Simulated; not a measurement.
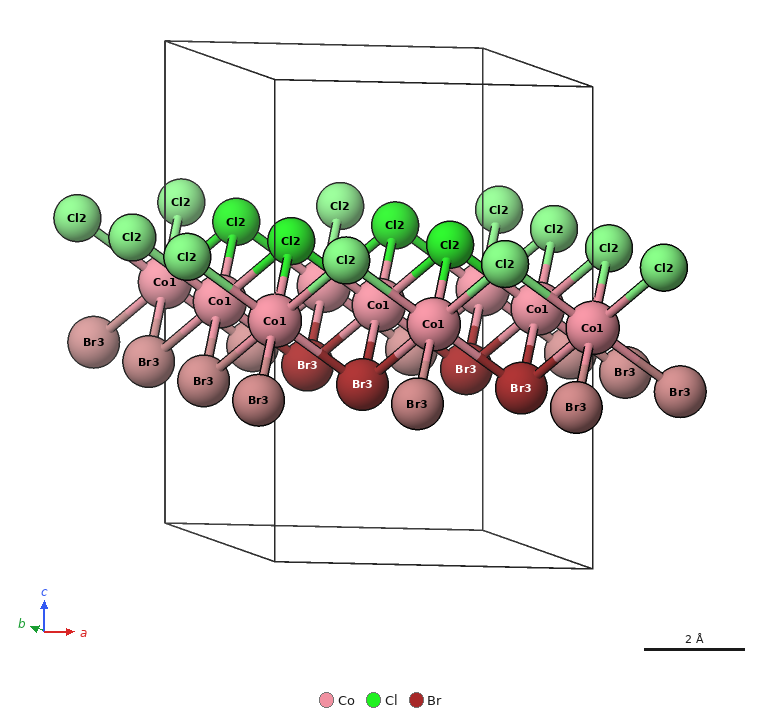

Figure 1. The input geometry (ball-and-stick view of the 2 × 2 repeat of the cell, with the vacuum cut short, seen slightly off an axis; neighbours outside the cell are drawn fainter; atoms are numbered from 1 in the order of the input). Near neighbours in the crystal (not all of them lie inside the picture): Co has 3 Br at 2.32 Å and 3 Cl at 2.32 Å; Cl has 3 Co at 2.32 Å; Br has 3 Co at 2.32 Å.

## CoBrCl: geometry relaxation (part 1 of 3)

- system: CoBrCl (slab, 3 atoms in the cell)
- method: DFT PBE+D3(BJ), scalar-relativistic, plane waves, PAW, spin-polarised

It belongs to a series of runs on one base structure; here: sheet relaxed with its cell in the plane. Figures and captions count atoms from 1; the log counts them from 0 in places.

### Input
```yaml
crystal:
  lattice:
    - [3.23467296, 0.0, 0.0]
    - [-1.61733648, 2.80130896, 0.0]
    - [0.0, 0.0, 19.7435235026]
  atoms:
    - { symbol: Co, position: [0.0, 0.0, 0.5], spin: 3.0 }
    - { symbol: Cl, position: [0.33333333, 0.66666667, 0.5694790751] }
    - { symbol: Br, position: [0.66666667, 0.33333333, 0.4305209249] }
basis:
  ecutwfc: 420.0
  fft_grid_basis: typed
kpoints:
  mp_grid: { grid: [12, 12, 1] }
hamiltonian:
  xc: pbe
  dispersion: d3bj
  pseudopotentials: { kind: paw }
scf:
  occupations: { method: gaussian, width: 0.05 }
output:
  forces: true
  eigenvalues: true
  populations: true
  stress: true
efield:
  axis: 3
  dipole_correction: true
  ramp_width: 0.04
magnetization:
  spin_polarized: true
relax:
  adjacent_minimum: "off"
  f_tol: 0.02
  max_steps: 60
  cell: { fix: [c, alpha, beta], stress_tol: 0.05 }
```

Hardware: 1 thread of Arm Neoverse V2, 112 GiB of memory available, shared host.

Command:
```bash
dft run input.yaml --threads 1 --pin off --max-ram 2211MiB --backend cpu --events-out ev --progress --plain --runs-dir out
```

### The program's output
```
Engine: dft, aarch64-unknown-linux-gnu
Pseudopotentials: kind: paw
Pseudopotential: Co, paw, valence charge 17, recommended cutoff 420 eV (normal), Co.paw
Pseudopotential: Cl, paw, valence charge 7, recommended cutoff 420 eV (normal), Cl.paw
Pseudopotential: Br, paw, valence charge 7, recommended cutoff 420 eV (normal), Br.paw
Functional definition: PBE
  parameter kappa = 0.804
  parameter beta = 0.06672455060314922
  exchange = pbe_x(kappa = kappa, mu = beta*pi^2/3)
  correlation = pbe_c(beta = beta)
Crystal: 3 atoms, lattice volume = 178.902 Å³
Basis set: ecut = 420 eV, 3593 PW (Γ), exchange–correlation on 48×48×270 points (8 copies of the dense FFT grid, shifted against one another)
Bands: 21, of which v1, the nominal top of the filled ones, is band 16 counted from 1 (15 counted from 0)
Symmetry: 6 space group operations
k-points: 19 of 144 (time reversal used)
Non-local potential: Co, projectors of the file, l = 0: 3, l = 1: 2, l = 2: 3, l = 3: 1
Non-local potential: Cl, projectors of the file, l = 0: 2, l = 1: 2, l = 2: 2
Non-local potential: Br, projectors of the file, l = 0: 2, l = 1: 2, l = 2: 2
PAW form: soft (Blöchl's): semilocal exchange-correlation on the pseudo side does not see the compensation charge
PAW one-centre angular grid: Co, 590 points (default); XC on 64 Gauss nodes
PAW one-centre angular grid: Cl, 110 points (default); XC on 64 Gauss nodes
PAW one-centre angular grid: Br, 110 points (default); XC on 64 Gauss nodes
Initial density: superposition of atomic densities (neutral atoms: chi_scale 0, normalization atom)
Starting moments: Σ|m| = 3 μB on 1 of 3 sites
Initial wavefunctions: pseudopotential atomic-orbital guess
Functional: x = pbe(κ = 0.804, μ = 0.2195149727645171), c = pbe(β = 0.06672455060314922)
iter 1 solved again at ethr=1.58e-3 eV; its pass at ethr=3.10e-3 eV (dr2=4.91e-1 eV) is discarded
SCF iter   1: F=—  HF=-8988.596455 eV  |F-HF|=—  |Δ(HF+E_count)|=         —  Δρ=1.43e-2 (↑9.41e-3 ↓1.43e-2)  dr2=5.02e-1  dr2_m=1.11e-1  M=3.000 μB ∫|m|=3.012 μB  β_m=1.00  ethr=1.58e-3  p=0.000 e·Å  D=1.30e-8 V/Å  ΔV_dip=-0.00 eV  dr2_dipole=2.86e-2  V_vac-E_F(+/−)=5.17/5.17 eV  ⟨swp⟩=1.0  Hψ=6986  notcnv=0
Mixer restart at iter 1: flushing history
efield: sawtooth ramp at fractional position 0.9800 (placed from the atoms, in the widest stretch of the axis that holds none; the zero of the levels goes with the place), width 0.0400; the density the first Hamiltonian is built on has a dipole p = 0.000 e·Å; the dipole correction subtracts the counter field D = 1.30e-8 V/Å, which shifts the + side's vacuum level by -0.00 eV against the − side's; the planar-averaged density in the ramp window peaks in size at 7.3e-6 e/Å³
preconditioner: auto → LDOS  [metal: Δε(μ)=0.031 eV  Ē_g=11.052 eV  σ=0.050 eV  W_gap=0.33  n_scr=12 (ndim 8)  ℏωp=13.3 eV  f_vac=0.681  D(μ)=5.30/eV (n_scr^D=32)]
spin=Collinear: LDOS preconditioning applied to the charge; magnetization (m = ρ↑ − ρ↓) channel mixes plain (no charge-response kernel on spin).
SCF iter   2: F=—  HF=-8989.210925 eV  |F-HF|=—  |Δ(HF+E_count)|=   6.14e-1  Δρ=7.33e-3 (↑7.33e-3 ↓6.55e-3)  dr2=2.25e-1  dr2_m=3.65e-3  M=3.000 μB ∫|m|=3.033 μB  β_m=1.00  ethr=1.58e-3  p=-0.014 e·Å  D=-1.37e-2 V/Å  ΔV_dip=0.27 eV  dr2_dipole=1.07e-2  V_vac-E_F(+/−)=5.12/4.85 eV  ⟨swp⟩=3.4  Hψ=1608  notcnv=0  defer=2  κ⁻¹=1.0e0(r=1)
SCF iter   3: F=—  HF=-8989.505918 eV  |F-HF|=—  |Δ(HF+E_count)|=         —  Δρ=1.14e-2 (↑1.14e-2 ↓8.17e-3)  dr2=1.53e-1  dr2_m=1.25e-1  M=2.754 μB ∫|m|=2.803 μB  β_m=1.00  ethr=7.25e-4  p=-0.023 e·Å  D=-2.31e-2 V/Å  ΔV_dip=0.46 eV  dr2_dipole=2.31e-2  V_vac-E_F(+/−)=5.17/4.71 eV  ⟨swp⟩=3.1  Hψ=1565  notcnv=0  defer=29  κ⁻¹=1.0e0(r=1)
SCF iter   4: F=—  HF=-8989.680214 eV  |F-HF|=—  |Δ(HF+E_count)|=         —  Δρ=9.02e-3 (↑9.02e-3 ↓6.37e-3)  dr2=4.58e-2  dr2_m=7.91e-2  M=2.527 μB ∫|m|=2.589 μB  β_m=1.00  ethr=4.94e-4  p=-0.029 e·Å  D=-2.90e-2 V/Å  ΔV_dip=0.57 eV  dr2_dipole=4.34e-3  V_vac-E_F(+/−)=5.16/4.59 eV  ⟨swp⟩=2.9  Hψ=1259  notcnv=0  defer=30
Mixer restart at iter 4: flushing history
SCF iter   5: F=—  HF=-8989.764238 eV  |F-HF|=—  |Δ(HF+E_count)|=   8.40e-2  Δρ=6.89e-3 (↑6.89e-3 ↓5.58e-3)  dr2=3.21e-2  dr2_m=4.95e-2  M=2.338 μB ∫|m|=2.403 μB  β_m=1.00  ethr=1.48e-4  p=-0.031 e·Å  D=-3.11e-2 V/Å  ΔV_dip=0.61 eV  dr2_dipole=3.58e-3  V_vac-E_F(+/−)=5.23/4.62 eV  ⟨swp⟩=2.1  Hψ=1179  notcnv=0  defer=31  κ⁻¹=1.0e0(r=1)
SCF iter   6: F=—  HF=-8990.095027 eV  |F-HF|=—  |Δ(HF+E_count)|=   3.31e-1  Δρ=3.18e-2 (↑2.85e-2 ↓3.18e-2)  dr2=1.05e-1  dr2_m=1.42e0  M=1.000 μB ∫|m|=1.142 μB  β_m=1.00  ethr=1.04e-4  p=-0.038 e·Å  D=-3.81e-2 V/Å  ΔV_dip=0.75 eV  dr2_dipole=1.06e-3  V_vac-E_F(+/−)=5.17/4.42 eV  ⟨swp⟩=2.8  Hψ=1578  notcnv=0  defer=33  κ⁻¹=1.0e0(r=1)
SCF iter   7: F=—  HF=-8990.016486 eV  |F-HF|=—  |Δ(HF+E_count)|=   7.85e-2  Δρ=2.01e-2 (↑1.84e-2 ↓2.01e-2)  dr2=4.45e-2  dr2_m=5.64e-1  M=1.000 μB ∫|m|=1.106 μB  β_m=0.97  ethr=1.04e-4  p=-0.046 e·Å  D=-4.63e-2 V/Å  ΔV_dip=0.91 eV  dr2_dipole=9.61e-5  V_vac-E_F(+/−)=5.38/4.47 eV  ⟨swp⟩=3.3  Hψ=1734  notcnv=0  defer=31
Mixer restart at iter 7: flushing history
SCF iter   8: F=—  HF=-8989.956532 eV  |F-HF|=—  |Δ(HF+E_count)|=   6.00e-2  Δρ=4.42e-3 (↑4.23e-3 ↓4.42e-3)  dr2=2.15e-2  dr2_m=9.18e-3  M=1.000 μB ∫|m|=1.086 μB  β_m=1.00  ethr=1.04e-4  p=-0.047 e·Å  D=-4.73e-2 V/Å  ΔV_dip=0.93 eV  dr2_dipole=1.21e-4  V_vac-E_F(+/−)=5.30/4.37 eV  ⟨swp⟩=2.5  Hψ=1693  notcnv=0  defer=30  κ⁻¹=1.0e0(r=1)
SCF iter   9: F=—  HF=-8989.998139 eV  |F-HF|=—  |Δ(HF+E_count)|=   4.16e-2  Δρ=2.42e-3 (↑2.42e-3 ↓2.39e-3)  dr2=9.23e-3  dr2_m=5.10e-4  M=1.000 μB ∫|m|=1.076 μB  β_m=1.00  ethr=6.92e-5  p=-0.047 e·Å  D=-4.78e-2 V/Å  ΔV_dip=0.94 eV  dr2_dipole=1.29e-4  V_vac-E_F(+/−)=5.25/4.31 eV  ⟨swp⟩=2.4  Hψ=1569  notcnv=0  defer=30  κ⁻¹=6.4e-3(r=2)
SCF iter  10: F=—  HF=-8990.046556 eV  |F-HF|=—  |Δ(HF+E_count)|=   4.84e-2  Δρ=6.19e-4 (↑5.51e-4 ↓6.19e-4)  dr2=1.05e-3  dr2_m=3.95e-5  M=1.000 μB ∫|m|=1.059 μB  β_m=1.00  ethr=2.98e-5  p=-0.047 e·Å  D=-4.79e-2 V/Å  ΔV_dip=0.95 eV  dr2_dipole=7.26e-5  V_vac-E_F(+/−)=5.17/4.22 eV  ⟨swp⟩=2.2  Hψ=1681  notcnv=0  defer=30  κ⁻¹=6.4e-4(r=3)
SCF iter  11: F=—  HF=-8990.050991 eV  |F-HF|=—  |Δ(HF+E_count)|=   4.44e-3  Δρ=2.54e-4 (↑2.54e-4 ↓2.03e-4)  dr2=3.22e-4  dr2_m=1.35e-5  M=1.000 μB ∫|m|=1.053 μB  β_m=1.00  ethr=3.40e-6  p=-0.047 e·Å  D=-4.73e-2 V/Å  ΔV_dip=0.93 eV  dr2_dipole=3.29e-5  V_vac-E_F(+/−)=5.13/4.20 eV  ⟨swp⟩=2.1  Hψ=1591  notcnv=0  defer=31  κ⁻¹=1.4e-4(r=4)
SCF iter  12: F=—  HF=-8990.051521 eV  |F-HF|=—  |Δ(HF+E_count)|=   5.30e-4  Δρ=8.45e-5 (↑8.45e-5 ↓7.88e-5)  dr2=5.55e-5  dr2_m=3.82e-6  M=1.000 μB ∫|m|=1.051 μB  β_m=1.00  ethr=1.04e-6  p=-0.046 e·Å  D=-4.66e-2 V/Å  ΔV_dip=0.92 eV  dr2_dipole=8.49e-6  V_vac-E_F(+/−)=5.11/4.19 eV  ⟨swp⟩=2.1  Hψ=1524  notcnv=0  defer=29  κ⁻¹=4.7e-5(r=5)
SCF iter  13: F=—  HF=-8990.051557 eV  |F-HF|=—  |Δ(HF+E_count)|=   3.62e-5  Δρ=3.39e-5 (↑3.39e-5 ↓3.01e-5)  dr2=1.03e-5  dr2_m=9.04e-8  M=1.000 μB ∫|m|=1.050 μB  β_m=1.00  ethr=1.79e-7  p=-0.046 e·Å  D=-4.62e-2 V/Å  ΔV_dip=0.91 eV  dr2_dipole=1.55e-6  V_vac-E_F(+/−)=5.10/4.19 eV  ⟨swp⟩=2.6  Hψ=1635  notcnv=0  defer=29  κ⁻¹=5.6e-6(r=6)
SCF iter  14: F=—  HF=-8990.051568 eV  |F-HF|=—  |Δ(HF+E_count)|=   1.10e-5  Δρ=2.15e-5 (↑2.15e-5 ↓1.70e-5)  dr2=2.23e-6  dr2_m=1.04e-7  M=1.000 μB ∫|m|=1.050 μB  β_m=1.00  ethr=3.32e-8  p=-0.046 e·Å  D=-4.61e-2 V/Å  ΔV_dip=0.91 eV  dr2_dipole=4.41e-7  V_vac-E_F(+/−)=5.10/4.19 eV  ⟨swp⟩=2.3  Hψ=1242  notcnv=0  defer=29  κ⁻¹=1.2e-6(r=7)
SCF iter  15: F=—  HF=-8990.051572 eV  |F-HF|=—  |Δ(HF+E_count)|=   3.77e-6  Δρ=9.34e-6 (↑9.06e-6 ↓9.34e-6)  dr2=4.24e-7  dr2_m=2.40e-8  M=1.000 μB ∫|m|=1.050 μB  β_m=1.00  ethr=7.19e-9  p=-0.045 e·Å  D=-4.60e-2 V/Å  ΔV_dip=0.91 eV  dr2_dipole=2.51e-8  V_vac-E_F(+/−)=5.10/4.20 eV  ⟨swp⟩=2.1  Hψ=1454  notcnv=0  defer=29  κ⁻¹=1.4e-7(r=8)
SCF iter  16: F=—  HF=-8990.051573 eV  |F-HF|=—  |Δ(HF+E_count)|=   8.48e-7  Δρ=3.96e-6 (↑3.77e-6 ↓3.96e-6)  dr2=5.20e-8  dr2_m=5.65e-9  M=1.000 μB ∫|m|=1.051 μB  β_m=1.00  ethr=1.37e-9  p=-0.045 e·Å  D=-4.59e-2 V/Å  ΔV_dip=0.91 eV  dr2_dipole=7.99e-9  V_vac-E_F(+/−)=5.10/4.20 eV  ⟨swp⟩=2.1  Hψ=1162  notcnv=0  defer=29  κ⁻¹=1.9e-6(r=8)
SCF iter  17: F=—  HF=-8990.051574 eV  |F-HF|=—  |Δ(HF+E_count)|=   5.38e-7  Δρ=2.01e-6 (↑1.86e-6 ↓2.01e-6)  dr2=9.79e-9  dr2_m=6.91e-10  M=1.000 μB ∫|m|=1.051 μB  β_m=1.00  ethr=1.68e-10  p=-0.045 e·Å  D=-4.59e-2 V/Å  ΔV_dip=0.91 eV  dr2_dipole=7.35e-11  V_vac-E_F(+/−)=5.10/4.20 eV  ⟨swp⟩=2.0  Hψ=1380  notcnv=0  defer=29  κ⁻¹=9.4e-7(r=8)
SCF iter  18: F=—  HF=-8990.051574 eV  |F-HF|=—  |Δ(HF+E_count)|=   3.80e-7  Δρ=1.07e-6 (↑8.58e-7 ↓1.07e-6)  dr2=1.82e-9  dr2_m=2.06e-10  M=1.000 μB ∫|m|=1.051 μB  β_m=1.00  ethr=3.16e-11  p=-0.045 e·Å  D=-4.59e-2 V/Å  ΔV_dip=0.91 eV  dr2_dipole=4.70e-12  V_vac-E_F(+/−)=5.10/4.20 eV  ⟨swp⟩=2.0  Hψ=1389  notcnv=0  defer=29  κ⁻¹=1.6e-6(r=8)
iter 19 did not close the SCF: its close was put off until two iterations running show no level that it waits for move by more than its bar (scf_convergence_deferred on its scf_iter line)
SCF iter  19: F=-8990.051574 eV  HF=-8990.051574 eV  |F-HF|=1.02e-8  |Δ(HF+E_count)|=   8.87e-8  Δρ=6.54e-7 (↑5.77e-7 ↓6.54e-7)  dr2=1.05e-9  dr2_m=1.99e-10  M=1.000 μB ∫|m|=1.051 μB  β_m=1.00  ethr=5.86e-12  p=-0.045 e·Å  D=-4.59e-2 V/Å  ΔV_dip=0.91 eV  dr2_dipole=3.58e-12  V_vac-E_F(+/−)=5.10/4.20 eV  ⟨swp⟩=9.7  Hψ=4049  notcnv=0  κ⁻¹=1.0e-6(r=8)
SCF iter  20: F=-8990.051574 eV  HF=-8990.051574 eV  |F-HF|=2.69e-9  |Δ(HF+E_count)|=   8.45e-9  Δρ=2.33e-7 (↑2.33e-7 ↓1.50e-7)  dr2=8.51e-11  dr2_m=2.84e-11  M=1.000 μB ∫|m|=1.051 μB  ethr=3.38e-12  p=-0.045 e·Å  D=-4.59e-2 V/Å  ΔV_dip=0.91 eV  dr2_dipole=3.00e-15  V_vac-E_F(+/−)=5.10/4.20 eV  ⟨swp⟩=2.3  Hψ=2703  notcnv=0
at 1 of the mixer's solves, the last at iteration 6, it left a direction of its history that read negative out of its fit and stepped the other way along it
SCF 1 converged in 20 iterations: F = -8990.051574 eV  dr2 = 8.51e-11
  greatest PAW one-centre occupation: 1.002 electrons in one spin orbital (limit 2), on the Co atom at site 0 (counted from 0), in its partial waves of l = 1
relax step   1: F+E_penalty+E_count = -8990.05157405 eV  Δ(F+E_penalty+E_count) = +0.000e0 eV  max|allowed force component| = 1.093e0 eV/Å  Δτ_max = 0.0000 Å  P = +3.369 GPa  Ω = 178.902 Å³  fix = [c, alpha, beta]  reactions: c +1.469 GPa  (20 SCF iters, dr2 threshold 1.00e-7 eV, accepted)
Crystal: 3 atoms, lattice volume = 196.759 Å³
Basis set: ecut = 420 eV, 3869 PW (Γ), exchange–correlation on 48×48×270 points (8 copies of the dense FFT grid, shifted against one another)
Initial density: handed on by an earlier stage of this run
Starting moments: Σ|m| = 3 μB on 1 of 3 sites; this step starts from the density that it was given
Initial wavefunctions: those handed on with the density
iter 1 solved again at ethr=1.21e-4 eV; its pass at ethr=3.10e-3 eV (dr2=3.74e-2 eV) is discarded
```

Time and hardware: the run behind this (3 atoms in its input) took 3.2 min (wall time) on one thread of Arm Neoverse V2. The machine was shared, so the time is rough. The program was a development build.
